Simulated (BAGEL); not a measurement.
# A workflow on singlet C2H3O+

Wanted: the energy (singlet C2H3O+, HF/cc-pVDZ), then the energy (doublet C2H3O, NEVPT2(3,3)/cc-pVDZ) of C2H3O. 

The calculation is run with BAGEL 1.2.2.

### Step 1. Starting point

C2H3O+: 6 atoms, total charge +1, spin state singlet. As SMILES of the parent species, `C[C]=O`. The C2–O3 distance was set to 2.116 Å, away from the relaxed value. That shape belongs to the parent species and isn't relaxed for this state. At this shape a bond of the SMILES string is far longer than usual.

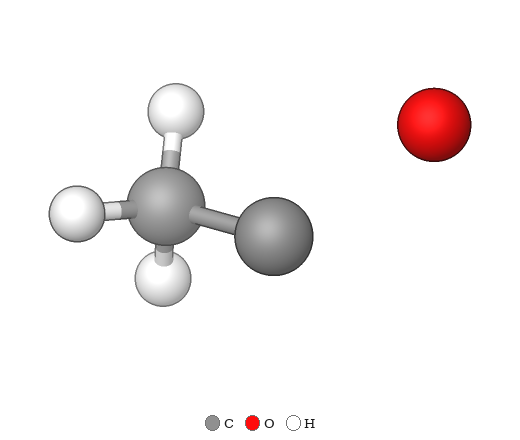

Viewed from a chosen angle; carbon grey, oxygen red, hydrogen white.

### Step 2. A single-point energy at HF/cc-pVDZ (density fitting with cc-pvtz-jkfit) (run 1)

Input file hf.json:

```json
{ "bagel": [

{
  "title": "molecule",
  "basis": "cc-pvdz.json",
  "df_basis": "cc-pvtz-jkfit",
  "geometry": [
    { "atom": "C", "xyz": [ -1.65598401,  1.44094641, -1.30281121 ] },
    { "atom": "C", "xyz": [ -1.55148216, -1.01324091,  0.10144428 ] },
    { "atom": "O", "xyz": [  1.53407967, -2.72082767,  1.98591318 ] },
    { "atom": "H", "xyz": [ -3.12826963,  2.61805681, -0.46547356 ] },
    { "atom": "H", "xyz": [  0.16703478,  2.41377741, -1.25783572 ] },
    { "atom": "H", "xyz": [ -2.22214596,  1.05582022, -3.24904014 ] }
  ]
},
{
  "title": "hf",
  "charge": 1
},
{
  "title": "print",
  "file": "orbitals.molden",
  "orbitals": true
}

]}
```

The basis set cc-pVDZ is read from a file made from the Basis Set Exchange's data (not shown).

Started as:

```
$ BAGEL_NUM_THREADS=1 BAGEL hf.json > hf.out
```

What it wrote:

```text
* using 1 threads per process

  ===============================================================
  ===============================================================

  *** Geometry ***

  { "atom" : "C", "xyz" : [     -1.655984,      1.440946,     -1.302811 ] },
  { "atom" : "C", "xyz" : [     -1.551482,     -1.013241,      0.101444 ] },
  { "atom" : "O", "xyz" : [      1.534080,     -2.720828,      1.985913 ] },
  { "atom" : "H", "xyz" : [     -3.128270,      2.618057,     -0.465474 ] },
  { "atom" : "H", "xyz" : [      0.167035,      2.413777,     -1.257836 ] },
  { "atom" : "H", "xyz" : [     -2.222146,      1.055820,     -3.249040 ] },

  Number of auxiliary basis functions:      327

  Since a DF basis is specified, we compute 2- and 3-index integrals:
    o Being stored without compression. Storage requirement is 0.008 GB

  Number of basis functions:       57
  Number of electrons      :       23

    * METHOD: MOLECULE                             0.08

  *** RHF ***

  === Nuclear Repulsion ===
    49.9935631631

      * DIIS with orbital gradients will be used.

  === RHF iteration (cc-pvdz.json) ===
      0       -150.69320062          0.04447579           0.02
      1       -145.00158475          0.08462771           0.02
      2       -150.83894847          0.04288323           0.02
      3       -150.87164470          0.04269638           0.02
      4       -150.86866616          0.04274413           0.02
      5       -151.02734037          0.03978928           0.02
      6       -151.17985885          0.03564229           0.02
      7       -151.67438232          0.00406271           0.02
      8       -151.68274149          0.00137002           0.02
      9       -151.68424152          0.00079684           0.02
     10       -151.68501256          0.00062483           0.02
     11       -151.68575867          0.00055437           0.02
     12       -151.68665614          0.00051446           0.02
     13       -151.68748273          0.00048699           0.02
     14       -151.68885651          0.00044381           0.02
     15       -151.69216133          0.00036718           0.02
     16       -151.69240344          0.00030558           0.02
     17       -151.69316275          0.00037713           0.02
     18       -151.69324913          0.00023555           0.02
     19       -151.69338428          0.00008635           0.02
     20       -151.69339860          0.00003972           0.02
     21       -151.69340692          0.00002165           0.02
     22       -151.69340874          0.00000765           0.02
     23       -151.69340886          0.00000273           0.02
     24       -151.69340887          0.00000092           0.02
     25       -151.69340887          0.00000062           0.02
     26       -151.69340887          0.00000044           0.02
     27       -151.69340887          0.00000031           0.02
     28       -151.69340888          0.00000015           0.02
     29       -151.69340888          0.00000009           0.01
     30       -151.69340888          0.00000008           0.02
     31       -151.69340888          0.00000007           0.02
     32       -151.69340888          0.00000007           0.02
     33       -151.69340888          0.00000006           0.02
     34       -151.69340888          0.00000005           0.01
     35       -151.69340888          0.00000004           0.02
     36       -151.69340888          0.00000002           0.02
     37       -151.69340888          0.00000001           0.02
     38       -151.69340888          0.00000000           0.02
    * SCF iteration converged.

    * Permanent dipole moment:
           (    0.907016,    -1.165969,     0.926411) a.u.

    * METHOD: HF                                   0.68

    * METHOD: PRINT                                0.01

  ===============================================================
```

Wall time 0.91 s (1 thread of Arm Neoverse V1, shared host); peak memory 0.14 GiB.

### Step 3. Doublet neutral C2H3O: the energy at NEVPT2(3,3)/cc-pVDZ (density fitting with cc-pvtz-jkfit, 3 states averaged) (run 2)

Input file nevpt2.json:

```json
{ "bagel": [

{
  "title": "molecule",
  "basis": "cc-pvdz.json",
  "df_basis": "cc-pvtz-jkfit",
  "angstrom": "false",
  "geometry": [
    { "atom": "C", "xyz": [ -1.65598401,  1.44094641, -1.30281121 ] },
    { "atom": "C", "xyz": [ -1.55148216, -1.01324091,  0.10144428 ] },
    { "atom": "O", "xyz": [  1.53407967, -2.72082767,  1.98591318 ] },
    { "atom": "H", "xyz": [ -3.12826963,  2.61805681, -0.46547356 ] },
    { "atom": "H", "xyz": [  0.16703478,  2.41377741, -1.25783572 ] },
    { "atom": "H", "xyz": [ -2.22214596,  1.05582022, -3.24904014 ] }
  ]
},
{ "title": "hf", "charge": 1 },
{ "title": "casscf", "nstate": 3, "nact": 3, "nclosed": 10, "nspin": 1, "active": [9, 12, 14], "maxiter": 200, "natocc": "true" },
{
  "title": "nevpt2",
  "nstate": 3,
  "nact": 3,
  "nclosed": 10,
  "nspin": 1,
  "active": [9, 12, 14],
  "maxiter": 200,
  "natocc": "true",
  "ncore": 3
}

]}
```

The basis set cc-pVDZ is read from a file made from the Basis Set Exchange's data (not shown).

Started as:

```
$ BAGEL_NUM_THREADS=1 BAGEL nevpt2.json > nevpt2.out
```

What it wrote:

```text
* using 1 threads per process

  ===============================================================
  ===============================================================

  *** Geometry ***

  { "atom" : "C", "xyz" : [     -1.655984,      1.440946,     -1.302811 ] },
  { "atom" : "C", "xyz" : [     -1.551482,     -1.013241,      0.101444 ] },
  { "atom" : "O", "xyz" : [      1.534080,     -2.720828,      1.985913 ] },
  { "atom" : "H", "xyz" : [     -3.128270,      2.618057,     -0.465474 ] },
  { "atom" : "H", "xyz" : [      0.167035,      2.413777,     -1.257836 ] },
  { "atom" : "H", "xyz" : [     -2.222146,      1.055820,     -3.249040 ] },

  Number of auxiliary basis functions:      327

  Since a DF basis is specified, we compute 2- and 3-index integrals:
    o Being stored without compression. Storage requirement is 0.008 GB

  Number of basis functions:       57
  Number of electrons      :       23

    * METHOD: MOLECULE                             0.08

  *** RHF ***

  === Nuclear Repulsion ===
    49.9935631631

      * DIIS with orbital gradients will be used.

  === RHF iteration (cc-pvdz.json) ===
      0       -150.69320062          0.04447579           0.02
      1       -145.00158475          0.08462771           0.01
      2       -150.83894847          0.04288323           0.01
[... 35 lines of this table left out ...]
     38       -151.69340888          0.00000000           0.01
    * SCF iteration converged.

    * Permanent dipole moment:
           (    0.907016,    -1.165969,     0.926411) a.u.

    * METHOD: HF                                   0.64

  ---------------------------
      CASSCF calculation
  ---------------------------

    ==== Active orbitals : =====
         Orbital 9
         Orbital 12
         Orbital 14
    ============================

    * nstate   :      3
    * nclosed  :     10
    * nact     :      3
    * nvirt    :     44
  === CASSCF iteration (cc-pvdz.json) ===

    * Using the second-order algorithm

      0  0      -151.96477081     2.91e-02      0.01
      0  1      -151.86910282     0.00e+00      0.01
      0  2      -151.79900465     0.00e+00      0.01
[... 43 lines of this table left out ...]
     11  2      -152.01177442     0.00e+00      0.08

    * Second-order optimization converged. *

     guess   0:   closed 1..                  open .1.
     guess   1:   closed .1.                  open 1..
     guess   2:   closed ...                  open 111

  === FCI iteration ===

      0  0      -152.02732391     4.48e-02      0.00
      0  1      -151.94716806     7.54e-02      0.00
      0  2      -151.76182542     6.04e-02      0.00
[... 7 lines of this table left out ...]
      2  2 *    -152.01177442     1.51e-15      0.00

     * ci vector, state   0, <S^2> = 0.7500
       a2.     0.6230837182
       2a.    -0.5237974800
       a.2    -0.2961521051
       2.a    -0.2843349293
       .2a     0.2293759050
       aba     0.2215067161
       .a2    -0.2061537172
       baa     0.1191187580
       aab     0.1023879581

     * ci vector, state   1, <S^2> = 0.7500
       2a.     0.6952776151
       a2.     0.5283785189
       baa    -0.2479247766
       2.a    -0.2248856302
       aba    -0.2185410938
       a.2    -0.1845319319
       .a2     0.1710866080
       .2a     0.1158389632

     * ci vector, state   2, <S^2> = 0.7500
       2.a     0.5423145304
       baa    -0.4843941837
       aab     0.4670179099
       .2a    -0.4049639729
       a2.     0.2373573311
       2a.    -0.1528223306
       a.2    -0.0915192193

    * METHOD: CASSCF                               1.59

    * freezing 3 orbitals

  === DF-NEVPT2 calculation ===

    * 3-index integral transformation done
    * assembly done

      NEVPT2 state 0 correlation energy:   -0.3545898162      0.06

          (+0)     -0.2187040668
          (+0)'    -0.0374978457
          (+1)     -0.0215813669
          (+1)'    -0.0018222394
          (+2)     -0.0007380546
          (-1)     -0.0636510661
          (-1)'    -0.0033231600
          (-2)     -0.0072720166

      NEVPT2 state 0 total energy:       -152.4729618562

    * METHOD: NEVPT2                               0.10

  ===============================================================
```

Run time: 2.6 s. Hardware: 1 thread of Arm Neoverse V1, shared host; peak memory 0.14 GiB.

### Step 4. What came out

| quantity | value |
| --- | --- |
| run 1, HF/cc-pVDZ: total energy | -151.69341 Eh |
| run 1, HF/cc-pVDZ: HOMO energy | -20.34 eV |
| run 1, HF/cc-pVDZ: LUMO energy | -7.19 eV |
| run 1, HF/cc-pVDZ: HOMO–LUMO gap | 13.15 eV |
| doublet neutral C2H3O: energy of root 0 | -152.47296 Eh |
